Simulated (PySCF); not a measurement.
# One shape, several levels: CH5N+ (SMILES C[NH2+])

Wanted: a comparison of 6 runs (UB3LYP/STO-3G, UPBE0/STO-3G, UMP2/STO-3G, UCCSDT/STO-3G, UCISD/STO-3G, FCI/STO-3G) of CH5N+. Input form: a Python script.

The results are computed with PySCF 2.14.0.

2 further runs of the same task are left out: 2 set aside as unsound or not needed.

### Step 1. The molecule

CH5N+: 7 atoms, total charge +1, spin state doublet. SMILES: `C[NH2+]`. The C1–H3 distance was set to 1.344 Å, away from the relaxed value.

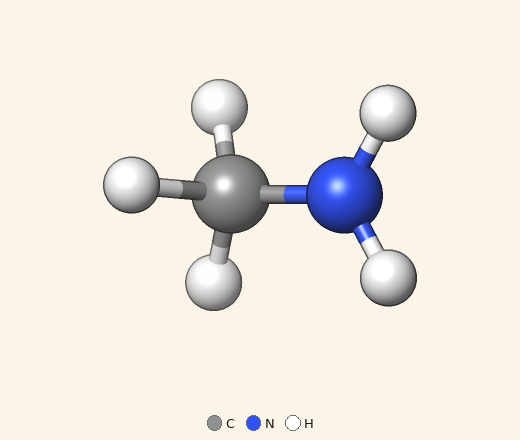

The structure, seen from a chosen angle (carbon grey, nitrogen blue, hydrogen white).

### Step 2. A single-point energy at UB3LYP/STO-3G (run 1)

The input, job.py:

```python
from pyscf import gto, dft

system = gto.Mole()
system.atom = [
    ('C', (-0.333474, -0.007390, -0.412878)),
    ('N', (0.821136, 0.356860, 0.230702)),
    ('H', (-1.108030, -0.795050, 0.352270)),
    ('H', (-0.139394, -0.614110, -1.305928)),
    ('H', (-0.997144, 0.853630, -0.587928)),
    ('H', (1.685996, -0.159020, 0.098112)),
    ('H', (0.845416, 1.152710, 0.860542)),
]
system.basis = 'sto-3g'
system.verbose = 4
system.max_memory = 1860
system.spin = 1
system.charge = 1
system.build()

ks = dft.UKS(system)
ks.xc = 'b3lyp'
ks.grids.level = 5
ks.conv_tol = 1e-10
ks.kernel()
if not ks.converged:
    ks = ks.newton().run(ks.mo_coeff, ks.mo_occ)

e_tot = ks.e_tot
print('E(%s) = %.9f' % ('B3LYP', e_tot))
```

Command:

```
$ OMP_NUM_THREADS=1 python job.py
```

What it wrote:

```text
PySCF version 2.14.0

[... 97 lines left out ...]
converged SCF energy = -94.3421466587477  <S^2> = 0.757736  2S+1 = 2.0077211
E(B3LYP) = -94.342146659
```

Wall time 4.8 s (1 thread of Arm Neoverse V1, shared host); peak memory 0.19 GiB.

### Step 3. A single-point energy at UPBE0/STO-3G (run 2)

The input, input.py:

```python
from pyscf import gto, dft

molecule = gto.Mole()
molecule.atom = '''
C     -0.333474    -0.007390    -0.412878
N      0.821136     0.356860     0.230702
H     -1.108030    -0.795050     0.352270
H     -0.139394    -0.614110    -1.305928
H     -0.997144     0.853630    -0.587928
H      1.685996    -0.159020     0.098112
H      0.845416     1.152710     0.860542
'''
molecule.spin = 1
molecule.basis = 'sto-3g'
molecule.verbose = 3
molecule.max_memory = 1860
molecule.charge = 1
molecule.build()

ks = dft.UKS(molecule, xc='pbe0')
ks.grids.level = 5
ks.conv_tol = 1e-10
ks.kernel()
if not ks.converged:
    ks = ks.newton().run(ks.mo_coeff, ks.mo_occ)

e_tot = ks.e_tot
print('E = %.10f Eh' % e_tot)
```

Command:

```
$ OMP_NUM_THREADS=1 python input.py
```

What it wrote:

```text
converged SCF energy = -94.2417023865219  <S^2> = 0.75841688  2S+1 = 2.0083992
E = -94.2417023865 Eh
```

It took 4.5 s on 1 thread of Arm Neoverse V1, shared host; peak memory 0.19 GiB.

Run 3 isn't shown in full; the table further down has it.

### Step 4. The energy at UCCSDT/STO-3G (run 4)

The input, input.py:

```python
from pyscf import gto, scf, cc

system = gto.M(
    atom=[
    ('C', (-0.333474, -0.007390, -0.412878)),
    ('N', (0.821136, 0.356860, 0.230702)),
    ('H', (-1.108030, -0.795050, 0.352270)),
    ('H', (-0.139394, -0.614110, -1.305928)),
    ('H', (-0.997144, 0.853630, -0.587928)),
    ('H', (1.685996, -0.159020, 0.098112)),
    ('H', (0.845416, 1.152710, 0.860542)),
],
    verbose=3,
    charge=1,
    basis='sto-3g',
    spin=1,
    max_memory=1860,
)

mf = scf.UHF(system)
mf.conv_tol = 1e-10
mf.kernel()
if not mf.converged:
    mf = mf.newton().run(mf.mo_coeff, mf.mo_occ)

mycc = cc.CCSDT(mf, frozen=2)
mycc.kernel()
etot = mycc.e_tot
print('Final energy', etot)
```

Command:

```
$ OMP_NUM_THREADS=1 python input.py
```

What it wrote:

```text
converged SCF energy = -93.7677582500592  <S^2> = 0.78415527  2S+1 = 2.0338685
_make_eris_incore_UCCSDT

WARN: A large `blksize_v_aaa` is being used, which may cause large memory consumption
      for storing contraction intermediates. If memory is sufficient, consider using
      `pyscf.cc.uccsdt_highm.UCCSDT` instead.

WARN: A large `blksize_v_aab` is being used, which may cause large memory consumption
      for storing contraction intermediates. If memory is sufficient, consider using
      `pyscf.cc.uccsdt_highm.UCCSDT` instead.

UCCSDT converged
E(UCCSDT) = -93.90674454463202   E_corr = -0.1389862945728086
E_corr(same-spin) = -0.0110040652345651
E_corr(oppo-spin) = -0.127982229338244
Final energy -93.90674454463202
```

Run time: 2.6 s. Hardware: 1 thread of Arm Neoverse V1, shared host; peak memory 0.11 GiB.

Run 5 isn't shown in full; the table further down has it.

### Step 5. The energy at FCI/STO-3G (run 6)

The input, input.xyz:

```xyz
7
CH5N
C     -0.333474    -0.007390    -0.412878
N      0.821136     0.356860     0.230702
H     -1.108030    -0.795050     0.352270
H     -0.139394    -0.614110    -1.305928
H     -0.997144     0.853630    -0.587928
H      1.685996    -0.159020     0.098112
H      0.845416     1.152710     0.860542
```

The input, calc.py:

```python
from pyscf import gto, mcscf

mol = gto.M(
    atom='input.xyz',
    basis='sto-3g',
    max_memory=1860,
    spin=1,
    charge=1,
    verbose=4,
)

calc0 = mol.ROHF()
calc0.conv_tol = 1e-10
calc0.kernel()
if not calc0.converged:
    calc0 = calc0.newton().run(calc0.mo_coeff, calc0.mo_occ)

cas = mcscf.CASCI(calc0, calc0.mo_coeff.shape[-1] - 2, (mol.nelec[0] - 2, mol.nelec[1] - 2))  # full CI above the frozen core
cas.fix_spin_(ss=0.75)
cas.kernel()
e_final = cas.e_tot
print('E = %.10f Eh' % e_final)
```

Command:

```
$ OMP_NUM_THREADS=1 python calc.py
```

What it wrote:

```text
PySCF version 2.14.0

[INPUT] num. atoms = 7
[INPUT] num. electrons = 17
[INPUT] charge = 1
[INPUT] spin (= nelec alpha-beta = 2S) = 1
[INPUT] symmetry False subgroup None
[INPUT] Mole.unit = angstrom
[INPUT] Symbol           X                Y                Z      unit          X                Y                Z       unit  Magmom
[INPUT]  1 C     -0.333474000000  -0.007390000000  -0.412878000000 AA   -0.630174529663  -0.013965076061  -0.780226342858 Bohr   0.0
[INPUT]  2 N      0.821136000000   0.356860000000   0.230702000000 AA    1.551722151021   0.674367664812   0.435963596389 Bohr   0.0
[INPUT]  3 H     -1.108030000000  -0.795050000000   0.352270000000 AA   -2.093873237802  -1.502426755335   0.665693821901 Bohr   0.0
[INPUT]  4 H     -0.139394000000  -0.614110000000  -1.305928000000 AA   -0.263416483408  -1.160499710357  -2.467846258401 Bohr   0.0
[INPUT]  5 H     -0.997144000000   0.853630000000  -0.587928000000 AA   -1.884329066753   1.613126911712  -1.111022900963 Bohr   0.0
[INPUT]  6 H      1.685996000000  -0.159020000000   0.098112000000 AA    3.186070687112  -0.300504248328   0.185404809533 Bohr   0.0
[INPUT]  7 H      0.845416000000   1.152710000000   0.860542000000 AA    1.597604701325   2.178306201047   1.626188698685 Bohr   0.0

nuclear repulsion = 42.2621360636507
number of shells = 11
number of NR pGTOs = 45
number of NR cGTOs = 15
basis = sto-3g
ecp = {}

******** <class 'pyscf.scf.rohf.ROHF'> ********
method = ROHF
initial guess = minao
damping factor = 0
level_shift factor = 0
DIIS = <class 'pyscf.scf.diis.CDIIS'>
diis_start_cycle = 1
diis_space = 8
diis_damp = 0
SCF conv_tol = 1e-10
SCF conv_tol_grad = None
SCF max_cycles = 50
direct_scf = True
direct_scf_tol = 1e-13
num. doubly occ = 8  num. singly occ = 1
Set gradient conv threshold to 1e-05
init E= -94.0592486995389
  HOMO = -0.143226817764995  LUMO = 0.396602787721597  gap/eV = 14.68951
cycle= 1 E= -93.7264666229027  delta_E= 0.333  |g|= 0.237  |ddm|= 2.06
  HOMO = -0.496223036013739  LUMO = 0.184519370204142  gap/eV = 18.52394
cycle= 2 E= -93.7552467715478  delta_E= -0.0288  |g|= 0.0653  |ddm|= 0.319
  HOMO = -0.454017446202503  LUMO = 0.216874798753061  gap/eV = 18.25591
cycle= 3 E= -93.759836064877  delta_E= -0.00459  |g|= 0.0368  |ddm|= 0.112
  HOMO = -0.470626177801521  LUMO = 0.223046053791762  gap/eV = 18.87578
cycle= 4 E= -93.7614584603906  delta_E= -0.00162  |g|= 0.00777  |ddm|= 0.0936
  HOMO = -0.468989702032447  LUMO = 0.221914871535999  gap/eV = 18.80047
cycle= 5 E= -93.7615210752033  delta_E= -6.26e-05  |g|= 0.00372  |ddm|= 0.0161
  HOMO = -0.470704654674699  LUMO = 0.221981917061987  gap/eV = 18.84896
cycle= 6 E= -93.7615286904033  delta_E= -7.62e-06  |g|= 0.000796  |ddm|= 0.00727
  HOMO = -0.470188633291777  LUMO = 0.221967707924951  gap/eV = 18.83453
cycle= 7 E= -93.7615289379118  delta_E= -2.48e-07  |g|= 9.63e-05  |ddm|= 0.000938
  HOMO = -0.470219113325243  LUMO = 0.221962741982331  gap/eV = 18.83523
cycle= 8 E= -93.7615289518245  delta_E= -1.39e-08  |g|= 2.02e-05  |ddm|= 0.000284
  HOMO = -0.470223902341539  LUMO = 0.221965777284168  gap/eV = 18.83544
cycle= 9 E= -93.7615289524743  delta_E= -6.5e-10  |g|= 3.81e-06  |ddm|= 6.2e-05
  HOMO = -0.470223018106361  LUMO = 0.221966455186404  gap/eV = 18.83543
cycle= 10 E= -93.7615289524931  delta_E= -1.88e-11  |g|= 3.86e-07  |ddm|= 1.13e-05
  HOMO = -0.470222837581359  LUMO = 0.22196640318767  gap/eV = 18.83543
Extra cycle  E= -93.7615289524929  delta_E= 1.42e-13  |g|= 1.56e-07  |ddm|= 5.92e-07
converged SCF energy = -93.7615289524929

******** <class 'pyscf.mcscf.casci.CASCI'> ********
CAS (7e+6e, 13o), ncore = 2, nvir = 0
natorb = False
canonicalization = True
sorting_mo_energy = False
******** <class 'pyscf.fci.addons.SpinPenaltyFCISolver'> ********
max. cycles = 200
conv_tol = 1e-08
davidson only = True
linear dependence = 1e-12
level shift = 0.001
max iter space = 12
nroots = 1
pspace_size = 400
spin = None
Density matrix diagonal elements [1.9854784  1.98012039 1.97791079 1.97215334 1.97221913 1.94226203
 1.00872096 0.04238976 0.03173963 0.02265503 0.02197384 0.02158612
 0.02079059]
CASCI converged
CASCI E = -93.9068682474983  E(CI) = -44.1496504932442  S^2 = 0.7500000
E = -93.9068682475 Eh
```

Run time: 76 s. Hardware: 1 thread of Arm Neoverse V1, shared host; peak memory 0.76 GiB.

### Step 6. Overview of the runs

```
run          level  integration grid  frozen core orbitals  energy (Eh)  HOMO energy (eV)  LUMO energy (eV)   ⟨S²⟩  wall time
  1  UB3LYP/STO-3G                 5                     –   -94.342147            -14.86            -10.45  0.758      4.8 s
  2   UPBE0/STO-3G                 5                     –   -94.241702            -15.13            -10.04  0.758      4.5 s
  3    UMP2/STO-3G                 –                     2   -93.866945            -18.81             -3.82  0.784     0.86 s
  4  UCCSDT/STO-3G                 –                     2   -93.906745            -18.81             -3.82  0.784      2.6 s
  5   UCISD/STO-3G                 –                     2   -93.897380            -18.81             -3.82  0.784     0.82 s
  6     FCI/STO-3G                 –                     2   -93.906868                 –                 –      –       76 s
```

### Step 7. Results

```
                                          quantity         value
                               run 6: total energy  -93.90687 Eh
run 6: correlation energy (2 core orbitals frozen)    -145.3 mEh
```

Against full CI in this basis: UMP2 +39.9 mEh; UCCSDT +0.1 mEh; UCISD +9.5 mEh. Totals of different functionals can't be ranked against each other. In runs 1, 2, 3, 4, 5, 6 the basis is minimal, so the values are rough. All runs together took 90 s, the longest 76 s.
